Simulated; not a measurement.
F3SiTe (doublet)

```xyz
5

F     0.0446   -0.0146    1.6331
Si    0.0912   -0.1113    0.0606
F    -0.4990   -1.5118   -0.3587
F     1.6177   -0.0876   -0.3307
Te   -1.2047    1.6517   -1.0457
```

Geometry: PBE0-D4/def2-TZVP; core potentials replace the inner electrons of Te.

All numbers below come from an electronic-structure code, UKS PBE0-D4/def2-TZVPP.

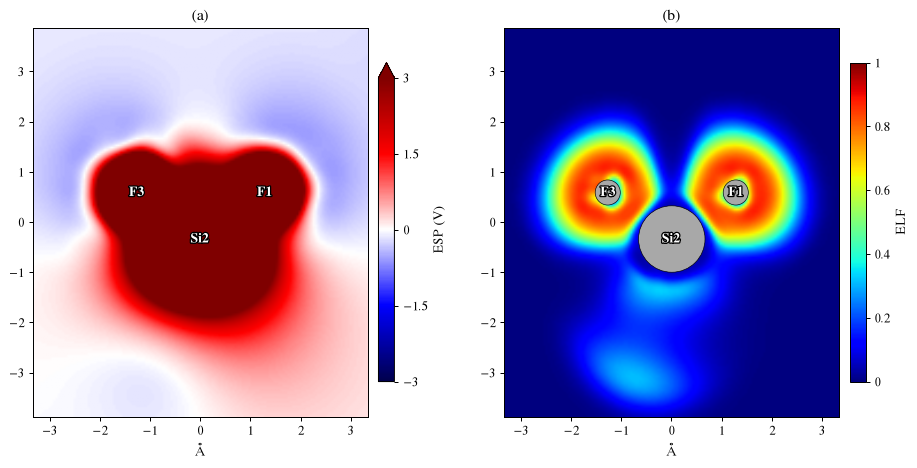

Figure 1. (a) electrostatic potential; (b) ELF on the plane of atoms F1, Si2 and F3. Grey discs cover the atomic cores in the ELF map.

Read the bonding off the picture.

Answer. Atoms in the plane: F and Si.
Si–F (1.58 Å): the ELF peaks at about 0.85 in the valence shell of F, 0.6 Å from its nucleus, and is about 0.55 at the midpoint.
The ELF also peaks beside F1 and F3, away from the bonds: non-bonding electrons, paired or unpaired.
In this plane, outside the dense part of the molecule, the potential is most negative (−0.6 V) near F1.

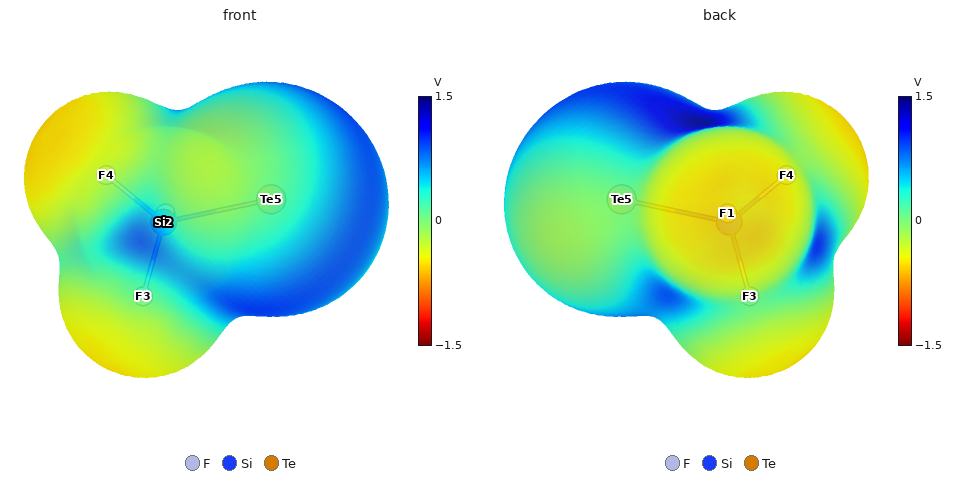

Figure 2. The electrostatic potential painted on the density surface at 0.001 e/bohr³, seen from the front and from behind; red is negative and blue positive.

Where is the surface potential most negative and most positive?

Answer. The most negative region (about −0.5 V) lies over F1 and F4, the most positive (about +1.3 V) over Si2.

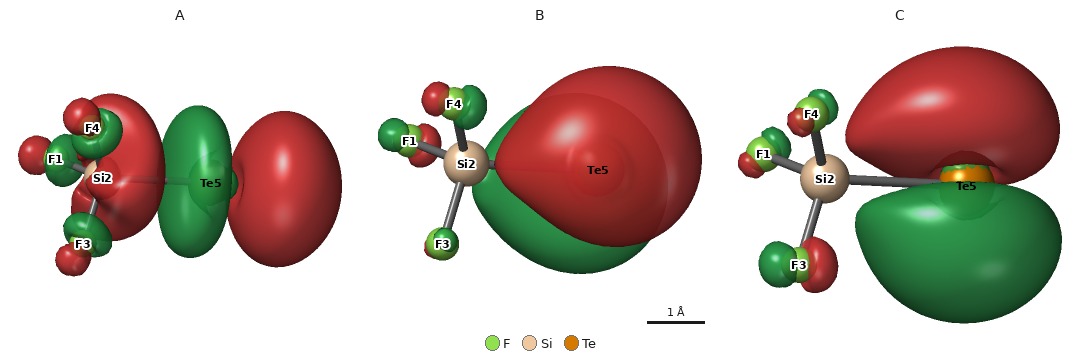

Figure 3. Three frontier orbitals at ±0.08 Å⁻³ᐟ² (green and red are the two phases), in no order.

Which picture is the HOMO−1, the HOMO and the LUMO? All are α orbitals.

Answer. C is the HOMO−1 (α) (−8.45 eV). By Hirshfeld shares it lies mainly on Te5 (about 90 %). B is the HOMO (α) (−7.46 eV). It lies mainly on Te5 (about 90 %). A is the LUMO (α) (−0.60 eV). By Hirshfeld shares it lies mainly on Te5 (about 60 %) and Si2 (about 30 %).

What is the gap between the highest occupied and lowest empty α orbitals?

Answer. 6.86 eV between the orbital energies.

The PBE0-D4/def2-TZVPP single point behind this (5 atoms in its input) took 4.2 s of wall time on 4 threads of AMD EPYC 9R45. Launch command: `dft run in.yaml --threads 4 --pin off --events-out ev --progress --plain --max-ram 10444MiB`. The host was shared, so the time is rough. The program was a development build.
